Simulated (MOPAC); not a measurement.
Geometry relaxation, with input and output: BCl3

System: BCl3, SMILES ClB(Cl)Cl.
Method: PM6, closed shell (MOPAC 23.2.5).

The atoms were displaced at random from an optimised geometry.

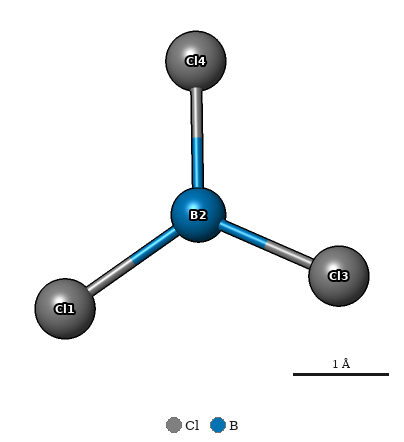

Figure 1. The input geometry (ball-and-stick view, seen at a tilt; atoms are numbered from 1 in the order of the input). Bond lengths as drawn: B–Cl 1.72 to 1.74 Å.

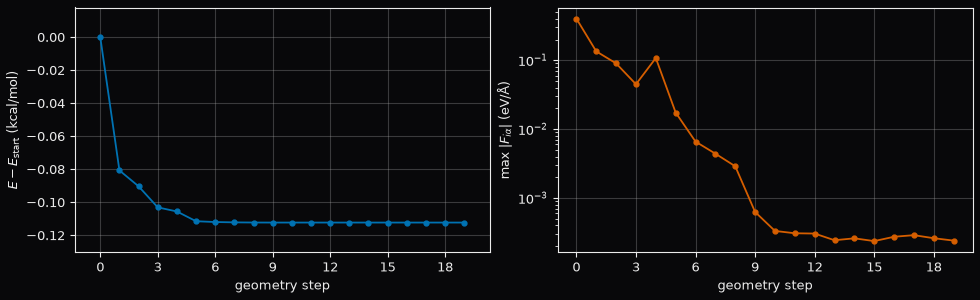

Figure 2. Progress of the relaxation, step by step (steps are counted from 0).

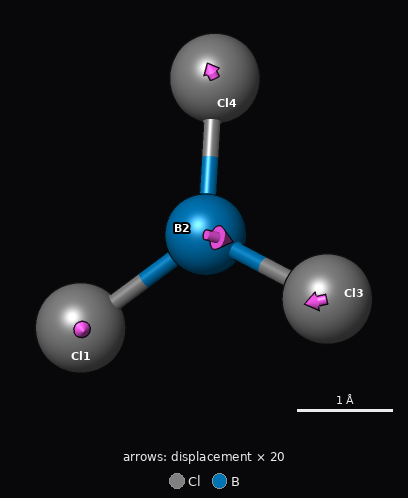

Figure 3. The starting structure with the displacements as pink arrows, magnified 20 times (ball-and-stick view, seen at a tilt). The two geometries are laid on each other by the best rigid fit. B2 moves most after the best rigid fit: 0.019 Å. Largest moves by element: B 0.019 Å, Cl 0.013 Å. Distances before and after: B2–Cl3 1.740 → 1.725 Å, B2–Cl4 1.718 → 1.725 Å. The energy falls by 0.11 kcal/mol in 19 geometry steps. The largest force component goes from 0.4 to 0.00024 eV/Å. (Atoms are counted from 1 in the order of the input.)

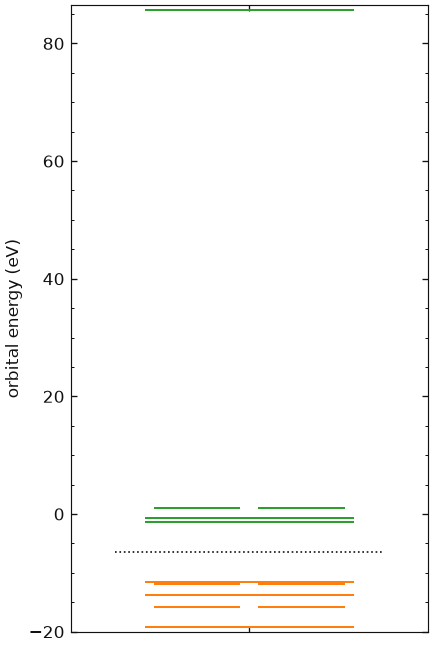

Figure 4. Orbital energies near the frontier; the dotted line parts filled from empty levels, and levels within 0.02 eV of each other stand side by side. Highest filled −11.51 eV, lowest empty −1.44 eV, 10.07 eV apart.

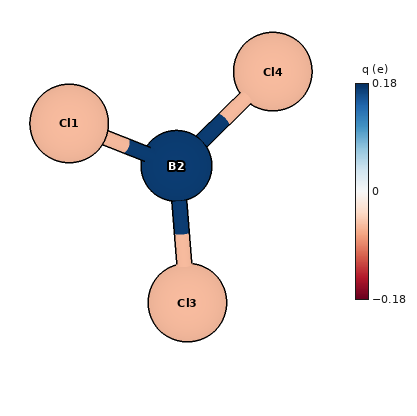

Figure 5. Mulliken charges, as the colour of each atom (ball-and-stick view, seen at a tilt; atoms are numbered from 1 in the order of the input). By element: Cl −0.06 and B +0.17 e.

These pictures come from the run below.

Input file (calc.mop)
```
GNORM=0.01 GRADIENTS MULLIK CYCLES=300 DISP PM6 AUX(PRECISION=6) THREADS=1
BCl3
ClB(Cl)Cl
Cl    -0.263056     0.524991     1.633532
B      0.012383     0.017548     0.011180
Cl     0.940858    -1.416364    -0.318957
Cl    -0.685926     0.885674    -1.296351
```

Command:
```bash
mopac calc.mop
```

Log
```
MOPAC v23.2.5
PM6 CALCULATION RESULTS

 *  PM6        - The PM6 Hamiltonian to be used
 *  THREADS=1  - MULTI-THREADING NOT USED
 *  CYCLES=    - DO A MAXIMUM OF 300 STEPS
 *  GNORM      - EXIT WHEN GRADIENT NORM DROPS BELOW 0.010
 *  AUX        - OUTPUT AUXILIARY INFORMATION
 *  GRADIENTS  - ALL GRADIENTS TO BE PRINTED
 *  DISP       - PRINT DISPERSION AND HYDROGEN BOND ENERGIES
 *  MULLIK     - THE MULLIKEN ANALYSIS TO BE PERFORMED
GNORM=0.01 GRADIENTS MULLIK CYCLES=300 DISP PM6 AUX(PRECISION=6) THREADS=1
 BCl3
 ClB(Cl)Cl
   ATOM   CHEMICAL          X               Y               Z
  NUMBER   SYMBOL      (ANGSTROMS)     (ANGSTROMS)     (ANGSTROMS)

     1      Cl         -0.26305600  *   0.52499100  *   1.63353200  *
     2       B          0.01238300  *   0.01754800  *   0.01118000  *
     3      Cl          0.94085800  *  -1.41636400  *  -0.31895700  *
     4      Cl         -0.68592600  *   0.88567400  *  -1.29635100  *

          CARTESIAN COORDINATES

    NO.       ATOM           X           Y           Z

     1        Cl         -0.2631      0.5250      1.6335
     2         B          0.0124      0.0175      0.0112
     3        Cl          0.9409     -1.4164     -0.3190
     4        Cl         -0.6859      0.8857     -1.2964

           Empirical Formula: Cl3 B  =     4 atoms

      MOLECULAR POINT GROUP   :   C2v

      RHF CALCULATION, NO. OF DOUBLY OCCUPIED LEVELS = 12

          Geometry optimization using EF

          DIAGONAL MATRIX USED AS START HESSIAN

 CYCLE:     1 TIME:   0.004 TIME LEFT:  2.00D  GRAD.:    13.099 HEAT: -91.99199
 CYCLE:     2 TIME:   0.008 TIME LEFT:  2.00D  GRAD.:     4.089 HEAT: -92.07267
 CYCLE:     3 TIME:   0.004 TIME LEFT:  2.00D  GRAD.:     3.507 HEAT: -92.08229
 CYCLE:     4 TIME:   0.004 TIME LEFT:  2.00D  GRAD.:     2.168 HEAT: -92.09503
 CYCLE:     5 TIME:   0.004 TIME LEFT:  2.00D  GRAD.:     3.485 HEAT: -92.09754
 CYCLE:     6 TIME:   0.004 TIME LEFT:  2.00D  GRAD.:     0.813 HEAT: -92.10343
 CYCLE:     7 TIME:   0.004 TIME LEFT:  2.00D  GRAD.:     0.322 HEAT: -92.10393
 CYCLE:     8 TIME:   0.004 TIME LEFT:  2.00D  GRAD.:     0.199 HEAT: -92.10412
 CYCLE:     9 TIME:   0.004 TIME LEFT:  2.00D  GRAD.:     0.090 HEAT: -92.10423
 CYCLE:    10 TIME:   0.004 TIME LEFT:  2.00D  GRAD.:     0.026 HEAT: -92.10424
 CYCLE:    11 TIME:   0.004 TIME LEFT:  2.00D  GRAD.:     0.014 HEAT: -92.10424
 CYCLE:    12 TIME:   0.004 TIME LEFT:  2.00D  GRAD.:     0.013 HEAT: -92.10424
 CYCLE:    13 TIME:   0.004 TIME LEFT:  2.00D  GRAD.:     0.011 HEAT: -92.10424
 CYCLE:    14 TIME:   0.004 TIME LEFT:  2.00D  GRAD.:     0.011 HEAT: -92.10424
 CYCLE:    15 TIME:   0.004 TIME LEFT:  2.00D  GRAD.:     0.011 HEAT: -92.10424
 CYCLE:    16 TIME:   0.000 TIME LEFT:  2.00D  GRAD.:     0.011 HEAT: -92.10424
 CYCLE:    17 TIME:   0.008 TIME LEFT:  2.00D  GRAD.:     0.011 HEAT: -92.10424
 CYCLE:    18 TIME:   0.004 TIME LEFT:  2.00D  GRAD.:     0.012 HEAT: -92.10424
 CYCLE:    19 TIME:   0.000 TIME LEFT:  2.00D  GRAD.:     0.011 HEAT: -92.10424
 CYCLE:    20 TIME:   0.004 TIME LEFT:  2.00D  GRAD.:     0.011 HEAT: -92.10424

 HEAT OF FORMATION IS ESSENTIALLY STATIONARY

 -------------------------------------------------------------------------------
 GNORM=0.01 GRADIENTS MULLIK CYCLES=300 DISP PM6 AUX(PRECISION=6) THREADS=1
 BCl3
 ClB(Cl)Cl

     GEOMETRY OPTIMISED USING EIGENVECTOR FOLLOWING (EF).
     SCF FIELD WAS ACHIEVED

                              PM6 CALCULATION

          FINAL HEAT OF FORMATION =        -92.10424 KCAL/MOL =    -385.36413 KJ/MOL

          TOTAL ENERGY            =     -18953.80359 KCAL/MOL = ELECTRONIC ENERGY + CORE-CORE REPULSION
          ENERGY OF ATOMS         =      18861.69936 KCAL/MOL
                              SUM =        -92.10424 KCAL/MOL
          DISPERSION ENERGY       =          0.00000 KCAL/MOL
                              SUM =        -92.10424 KCAL/MOL = FINAL HEAT OF FORMATION

          TOTAL ENERGY            =       -821.91471 EV
          ELECTRONIC ENERGY       =      -1879.33584 EV
          CORE-CORE REPULSION     =       1057.42112 EV
          COSMO AREA              =        116.05 SQUARE ANGSTROMS
          COSMO VOLUME            =        103.11 CUBIC ANGSTROMS

          GRADIENT NORM           =          0.01060          =       0.00530 PER ATOM
          IONIZATION POTENTIAL    =         11.509248 EV
          HOMO LUMO ENERGIES (EV) =        -11.509 -1.437
          NO. OF FILLED LEVELS    =         12
          MOLECULAR WEIGHT        =        117.1690         POINT GROUP:  D3h

          MOLECULAR DIMENSIONS (Angstroms)

            Atom       Atom       Distance
           Cl     4   Cl     1     2.98857
           Cl     3   Cl     1     2.58795
            B     2   Cl     1     0.00015

          SCF CALCULATIONS        =         23

          WALL-CLOCK TIME         =      0.090 SECONDS
          COMPUTATION TIME        =      0.065 SECONDS

       FINAL  POINT  AND  DERIVATIVES

   PARAMETER     ATOM    TYPE            VALUE        GRADIENT
      1          1 Cl    CARTESIAN X    -0.255818     -0.004476  KCAL/ANGSTROM
      2          1 Cl    CARTESIAN Y     0.520577     -0.005558  KCAL/ANGSTROM
      3          1 Cl    CARTESIAN Z     1.632282      0.001117  KCAL/ANGSTROM
      4          2  B    CARTESIAN X    -0.000298     -0.000312  KCAL/ANGSTROM
      5          2  B    CARTESIAN Y     0.001261     -0.000361  KCAL/ANGSTROM
      6          2  B    CARTESIAN Z     0.006890      0.000098  KCAL/ANGSTROM
      7          3 Cl    CARTESIAN X     0.941114      0.005400  KCAL/ANGSTROM
      8          3 Cl    CARTESIAN Y    -1.409519      0.004164  KCAL/ANGSTROM
      9          3 Cl    CARTESIAN Z    -0.310033     -0.002763  KCAL/ANGSTROM
     10          4 Cl    CARTESIAN X    -0.686418     -0.000612  KCAL/ANGSTROM
     11          4 Cl    CARTESIAN Y     0.892236      0.001754  KCAL/ANGSTROM
     12          4 Cl    CARTESIAN Z    -1.301656      0.001548  KCAL/ANGSTROM

   ATOM   CHEMICAL          X               Y               Z
  NUMBER   SYMBOL      (ANGSTROMS)     (ANGSTROMS)     (ANGSTROMS)

     1      Cl         -0.25581771  *   0.52057749  *   1.63228171  *
     2       B         -0.00029796  *   0.00126122  *   0.00689025  *
     3      Cl          0.94111439  *  -1.40951884  *  -0.31003332  *
     4      Cl         -0.68641841  *   0.89223571  *  -1.30165564  *

                             CARTESIAN COORDINATES

   1   Cl       -0.255817709     0.520577488     1.632281708
   2    B       -0.000297959     0.001261219     0.006890248
   3   Cl        0.941114386    -1.409518843    -0.310033319
   4   Cl       -0.686418413     0.892235707    -1.301655643

           Empirical Formula: Cl3 B  =     4 atoms

      MOLECULAR POINT GROUP   :   D3h

                  EIGENVALUES
 -27.01122 -26.58023 -26.58006 -19.26268 -15.72593 -15.72545 -13.81603 -11.83029
 -11.83009 -11.73025 -11.73000 -11.50925  -1.43665  -0.69897   0.95246   0.95258
  85.76383  86.00110  86.70237  86.70299  87.17975  87.20101  87.20117  87.74296
  87.74371  88.19727  88.19771  88.40057  88.40145  88.58901  88.63747

              NET ATOMIC CHARGES AND DIPOLE CONTRIBUTIONS

  ATOM NO.   TYPE          CHARGE      No. of ELECS.   s-Pop       p-Pop       d-Pop
    1         Cl          -0.094053        7.0941     1.99151     5.09941     0.00314
    2          B           0.282234        2.7178     0.99091     1.72686
    3         Cl          -0.094119        7.0941     1.99151     5.09948     0.00314
    4         Cl          -0.094063        7.0941     1.99151     5.09942     0.00314
 DIPOLE           X         Y         Z       TOTAL
 POINT-CHG.    -0.000     0.001     0.000     0.001
 HYBRID         0.000     0.000    -0.000     0.000
 SUM           -0.000     0.001     0.000     0.001

          ATOMIC ORBITAL ELECTRON POPULATIONS

     Atom    s        px        py        pz      x^2-y^2     xz        z^2       yz        xy
    1 Cl   1.99151   1.88659   1.86933   1.34348   0.00011   0.00066   0.00128   0.00091   0.00017
    2  B   0.99091   0.46933   0.58089   0.67664
    3 Cl   1.99151   1.69567   1.46913   1.93468   0.00060   0.00037   0.00039   0.00079   0.00098
    4 Cl   1.99151   1.79228   1.74743   1.55972   0.00028   0.00057   0.00103   0.00075   0.00051

           MULLIKEN POPULATION ANALYSIS

        MULLIKEN POPULATIONS AND CHARGES

      NO.  ATOM   POPULATION      CHARGE
        1   Cl     7.056872     -0.056872
        2    B     2.829320      0.170680
        3   Cl     7.056928     -0.056928
        4   Cl     7.056880     -0.056880

 *                    *
 * JOB ENDED NORMALLY *
 *                    *

 TOTAL JOB TIME:             0.09 SECONDS

 == MOPAC DONE ==
```

Trajectory as extended XYZ (Å, eV, eV/Å), 20 frames, from step=0 to step=19
```
4
Properties=species:S:1:pos:R:3:forces:R:3 step=0 energy=-3.98915
Cl   -0.2631    0.5250    1.6335    0.0497   0.0047   0.0495
B     0.0124    0.0175    0.0112    0.1222  -0.4029  -0.0062
Cl    0.9409   -1.4164   -0.3190   -0.1284   0.2769   0.1002
Cl   -0.6859    0.8857   -1.2964   -0.0435   0.1213  -0.1435
4
Properties=species:S:1:pos:R:3:forces:R:3 step=1 energy=-3.99265
Cl   -0.2611    0.5237    1.6356    0.0505  -0.0186  -0.0566
B     0.0145    0.0069    0.0109   -0.1349   0.0173  -0.0187
Cl    0.9385   -1.4113   -0.3165    0.0414   0.0003   0.0303
Cl   -0.6867    0.8877   -1.3008    0.0429   0.0011   0.0450
4
Properties=species:S:1:pos:R:3:forces:R:3 step=2 energy=-3.99307
Cl   -0.2600    0.5225    1.6304    0.0278   0.0101   0.0502
B     0.0118    0.0053    0.0087   -0.0902  -0.0054  -0.0041
Cl    0.9385   -1.4100   -0.3136    0.0652  -0.0501   0.0056
Cl   -0.6864    0.8886   -1.2972   -0.0028   0.0454  -0.0517
4
Properties=species:S:1:pos:R:3:forces:R:3 step=3 energy=-3.99362
Cl   -0.2588    0.5220    1.6315    0.0256  -0.0043  -0.0027
B     0.0078    0.0047    0.0067   -0.0431  -0.0316   0.0390
Cl    0.9401   -1.4110   -0.3121    0.0217   0.0012   0.0086
Cl   -0.6869    0.8904   -1.2987   -0.0042   0.0346  -0.0449
4
Properties=species:S:1:pos:R:3:forces:R:3 step=4 energy=-3.99373
Cl   -0.2571    0.5210    1.6311    0.0024   0.0176   0.0608
B     0.0035    0.0032    0.0092   -0.0140  -0.0358  -0.1078
Cl    0.9415   -1.4115   -0.3107   -0.0202   0.0458   0.0104
Cl   -0.6876    0.8927   -1.3011    0.0318  -0.0277   0.0367
4
Properties=species:S:1:pos:R:3:forces:R:3 step=5 energy=-3.99398
Cl   -0.2558    0.5205    1.6317    0.0033  -0.0055  -0.0174
B     0.0002    0.0008    0.0054   -0.0045   0.0069   0.0158
Cl    0.9419   -1.4106   -0.3089   -0.0088   0.0123  -0.0051
Cl   -0.6875    0.8937   -1.3015    0.0099  -0.0136   0.0068
4
Properties=species:S:1:pos:R:3:forces:R:3 step=6 energy=-3.99400
Cl   -0.2561    0.5206    1.6315    0.0033  -0.0010  -0.0009
B     0.0007    0.0012    0.0061   -0.0066   0.0002   0.0058
Cl    0.9415   -1.4103   -0.3094   -0.0022   0.0058  -0.0030
Cl   -0.6871    0.8930   -1.3011    0.0055  -0.0049  -0.0019
4
Properties=species:S:1:pos:R:3:forces:R:3 step=7 energy=-3.99401
Cl   -0.2560    0.5206    1.6317    0.0017   0.0008   0.0044
B     0.0004    0.0012    0.0065   -0.0044  -0.0004  -0.0009
Cl    0.9413   -1.4100   -0.3097   -0.0006   0.0025  -0.0018
Cl   -0.6868    0.8927   -1.3012    0.0033  -0.0028  -0.0017
4
Properties=species:S:1:pos:R:3:forces:R:3 step=8 energy=-3.99402
Cl   -0.2559    0.5206    1.6321    0.0003   0.0007   0.0029
B    -0.0002    0.0012    0.0069   -0.0010   0.0002  -0.0020
Cl    0.9411   -1.4096   -0.3100    0.0003  -0.0006   0.0000
Cl   -0.6864    0.8923   -1.3015    0.0003  -0.0002  -0.0008
4
Properties=species:S:1:pos:R:3:forces:R:3 step=9 energy=-3.99402
Cl   -0.2558    0.5206    1.6323    0.0002   0.0002   0.0006
B    -0.0003    0.0012    0.0069    0.0001   0.0002  -0.0006
Cl    0.9411   -1.4095   -0.3101   -0.0002  -0.0003   0.0003
Cl   -0.6864    0.8922   -1.3016   -0.0001  -0.0001  -0.0003
4
Properties=species:S:1:pos:R:3:forces:R:3 step=10 energy=-3.99402
Cl   -0.2558    0.5206    1.6323    0.0003   0.0000  -0.0001
B    -0.0003    0.0012    0.0069    0.0001   0.0002   0.0000
Cl    0.9411   -1.4095   -0.3101   -0.0003  -0.0001   0.0002
Cl   -0.6864    0.8922   -1.3016    0.0000  -0.0001  -0.0002
4
Properties=species:S:1:pos:R:3:forces:R:3 step=11 energy=-3.99402
Cl   -0.2558    0.5206    1.6323    0.0003   0.0001  -0.0002
B    -0.0003    0.0012    0.0069    0.0000   0.0001   0.0001
Cl    0.9411   -1.4095   -0.3100   -0.0003  -0.0001   0.0002
Cl   -0.6864    0.8922   -1.3016    0.0000  -0.0001  -0.0001
4
Properties=species:S:1:pos:R:3:forces:R:3 step=12 energy=-3.99402
Cl   -0.2558    0.5206    1.6323    0.0002   0.0003  -0.0001
B    -0.0003    0.0013    0.0069    0.0000  -0.0001   0.0001
Cl    0.9411   -1.4095   -0.3100   -0.0002  -0.0002   0.0001
Cl   -0.6864    0.8922   -1.3017    0.0001  -0.0001   0.0000
4
Properties=species:S:1:pos:R:3:forces:R:3 step=13 energy=-3.99402
Cl   -0.2558    0.5206    1.6323    0.0002   0.0002  -0.0001
B    -0.0003    0.0013    0.0069    0.0000   0.0000   0.0000
Cl    0.9411   -1.4095   -0.3100   -0.0002  -0.0002   0.0001
Cl   -0.6864    0.8922   -1.3017    0.0000  -0.0001  -0.0001
4
Properties=species:S:1:pos:R:3:forces:R:3 step=14 energy=-3.99402
Cl   -0.2558    0.5206    1.6323    0.0002   0.0003   0.0000
B    -0.0003    0.0013    0.0069    0.0000   0.0000   0.0000
Cl    0.9411   -1.4095   -0.3100   -0.0002  -0.0002   0.0001
Cl   -0.6864    0.8922   -1.3017    0.0000  -0.0001  -0.0001
4
Properties=species:S:1:pos:R:3:forces:R:3 step=15 energy=-3.99402
Cl   -0.2558    0.5206    1.6323    0.0002   0.0002  -0.0001
B    -0.0003    0.0013    0.0069    0.0000   0.0000   0.0000
Cl    0.9411   -1.4095   -0.3100   -0.0002  -0.0002   0.0001
Cl   -0.6864    0.8922   -1.3017    0.0000  -0.0001  -0.0001
4
Properties=species:S:1:pos:R:3:forces:R:3 step=16 energy=-3.99402
Cl   -0.2558    0.5206    1.6323    0.0002   0.0003   0.0000
B    -0.0003    0.0013    0.0069    0.0000   0.0000   0.0000
Cl    0.9411   -1.4095   -0.3100   -0.0002  -0.0002   0.0001
Cl   -0.6864    0.8922   -1.3017    0.0000  -0.0001  -0.0001
4
Properties=species:S:1:pos:R:3:forces:R:3 step=17 energy=-3.99402
Cl   -0.2558    0.5206    1.6323    0.0002   0.0002  -0.0001
B    -0.0003    0.0012    0.0069    0.0001   0.0001   0.0000
Cl    0.9411   -1.4095   -0.3100   -0.0003  -0.0002   0.0002
Cl   -0.6864    0.8922   -1.3016    0.0000  -0.0001  -0.0001
4
Properties=species:S:1:pos:R:3:forces:R:3 step=18 energy=-3.99402
Cl   -0.2558    0.5206    1.6323    0.0002   0.0003  -0.0001
B    -0.0003    0.0013    0.0069    0.0000   0.0000   0.0000
Cl    0.9411   -1.4095   -0.3100   -0.0002  -0.0002   0.0001
Cl   -0.6864    0.8922   -1.3017    0.0000  -0.0001  -0.0001
4
Properties=species:S:1:pos:R:3:forces:R:3 step=19 energy=-3.99402
Cl   -0.2558    0.5206    1.6323    0.0002   0.0002   0.0000
B    -0.0003    0.0013    0.0069    0.0000   0.0000   0.0000
Cl    0.9411   -1.4095   -0.3100   -0.0002  -0.0002   0.0001
Cl   -0.6864    0.8922   -1.3017    0.0000  -0.0001  -0.0001
```

Results in brief

| quantity | value |
| --- | --- |
| outcome | converged |
| total energy | −30.204808 hartree |
| dispersion energy | 0.000000 hartree |
| heat of formation | −92.10 kcal/mol |
| basis functions | 31 |
| largest force | 0.000 eV/Å |
| HOMO | −11.51 eV |
| LUMO | −1.44 eV |
| dipole moment | 0.00 D |
| hardware | 1 thread of Intel Xeon (Granite Rapids), 64 GiB of memory available, shared host |
| peak memory | 0.078 GiB |

Notes

Notes on the run: HEAT OF FORMATION IS ESSENTIALLY STATIONARY. MOPAC's energies along a path are heats of formation.
